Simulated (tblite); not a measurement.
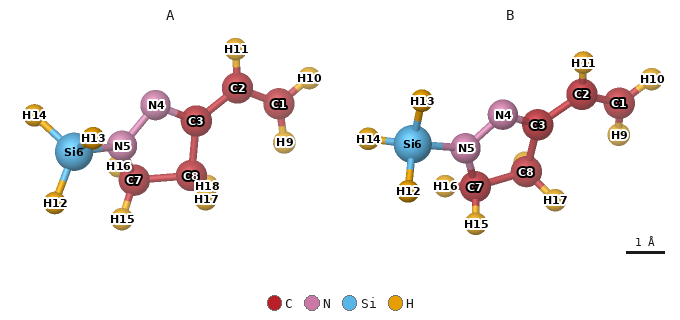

Two geometries of C5H10N2Si, drawn at one scale. One is the start of a relaxation, the other its converged end. The picture is a ball-and-stick view, seen at a tilt.

These are results of GFN2-xTB geometry optimisation, gas phase in tblite 0.8.0, not measurements. 

Q: Which of the two is the end point?

A: Structure B is the relaxed one. H13 moves most after the best rigid fit: 1.21 Å. Largest moves by element: H 1.21 Å, N 0.48 Å, C 0.42 Å, Si 0.24 Å. Near-neighbour distances that change, for instance: N4–N5 1.410 → 1.339 Å, N5–Si6 1.796 → 1.730 Å, C3–N4 1.324 → 1.284 Å, C3–C8 1.487 → 1.521 Å. Bond angles that change, for instance: H12–Si6–H13 106.5° → 113.5°, N5–Si6–H13 111.6° → 104.7°, N4–N5–C7 105.1° → 111.5°. Among other motions, torsion angles change about N5–Si6 by about 45°, N5–C7 by about 40°, C7–C8 by about 40°. The energy falls by 14.7 kcal/mol in 170 geometry steps.
